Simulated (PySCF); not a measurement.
Single-point calculation of CH2O

System: CH2O, SMILES C=O.
Method: NEVPT2/STO-3G, RHF (PySCF 2.14.0).

The geometry comes from this level: PBE0-D4/def2-TZVP.

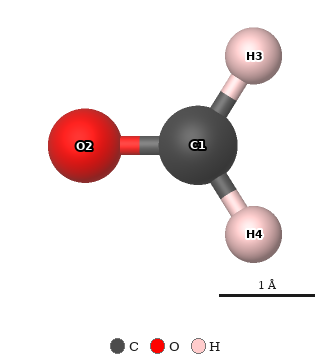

**Figure 1.** The structure as given in the input (ball-and-stick view, seen on its broad side; atoms are numbered from 1 in the order of the input). Bond lengths as drawn: C–H 1.11 Å and C–O 1.20 Å.

The input (input.py)
```python
# C=O
import numpy
from pyscf import gto, scf, mp, mcscf, mrpt

mol = gto.M(
    atom=[
    ('C', (-0.002800, -0.002200, -0.003300)),
    ('O', (0.692000, 0.544400, 0.801300)),
    ('H', (-0.544800, 0.559700, -0.790500)),
    ('H', (-0.144300, -1.101900, -0.007500)),
],
    basis='sto-3g',
    verbose=3,
    max_memory=1860,
)

mf = scf.RHF(mol)
mf.conv_tol = 1e-10
mf.kernel()
if not mf.converged:
    mf = mf.newton().run(mf.mo_coeff, mf.mo_occ)

pt = mp.MP2(scf.addons.convert_to_uhf(mf)).run()
noons, natorbs = mcscf.addons.make_natural_orbitals(pt)
print('natural occupations', numpy.round(noons[:40], 4))
cas = mcscf.CASSCF(mf, 2, 2)
cas.fix_spin_(ss=0.0)
cas.natorb = True
cas.kernel(natorbs)
e_pt2 = mrpt.NEVPT(cas).kernel()
e_final = cas.e_tot + e_pt2
print('E = %.10f Eh' % e_final)
```

Machine: 1 thread of Arm Neoverse V2, 24 GiB of memory available, shared host.

Command:
```bash
OMP_NUM_THREADS=1 python input.py
```

Log
```
converged SCF energy = -112.353177641695
E(UMP2) = -112.468106808469  E_corr = -0.114929166774621
E(SCS-UMP2) = -112.473490762966  E_corr = -0.1203131212714
natural occupations [2.     2.     1.9976 1.992  1.9903 1.989  1.9803 1.9443 0.0589 0.0202
 0.0156 0.0118]
CASSCF energy = -112.404054179206
CASCI E = -112.404054179206  E(CI) = -1.54882048027167  S^2 = 0.0000000
Sr    (-1)',   E = -0.00000000000003
Si    (+1)',   E = -0.00000000000013
Sijrs (0)  ,   E = -0.03989856634693
Sijr  (+1) ,   E = -0.00000000001328
Srsi  (-1) ,   E = -0.00000000000860
Srs   (-2) ,   E = -0.00026900190711
Sij   (+2) ,   E = -0.00183936200263
Sir   (0)' ,   E = -0.02834395707730
Nevpt2 Energy = -0.070350887356025
E = -112.4744050666 Eh
```

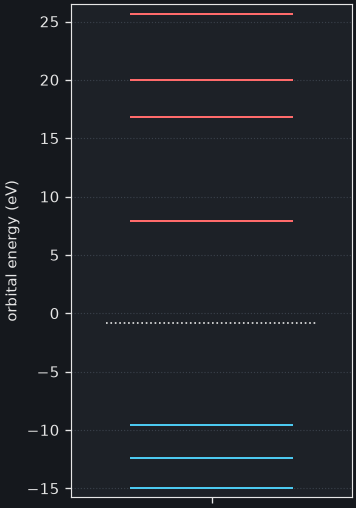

**Figure 2.** Orbital energies near the frontier (SCF reference); the dotted line parts filled from empty levels, and levels within 0.02 eV of each other stand side by side. Highest filled −9.58 eV, lowest empty 7.91 eV, 17.49 eV apart.

Summary

| quantity | value |
| --- | --- |
| outcome | converged |
| total energy | −112.474405 hartree |
| SCF energy | −112.353178 hartree |
| correlation energy | −0.121227 hartree |
| basis functions | 12 |
| HOMO of the SCF reference | −9.58 eV |
| LUMO of the SCF reference | 7.91 eV |
| wall time | 0.56 s |
| peak memory | 0.12 GiB |
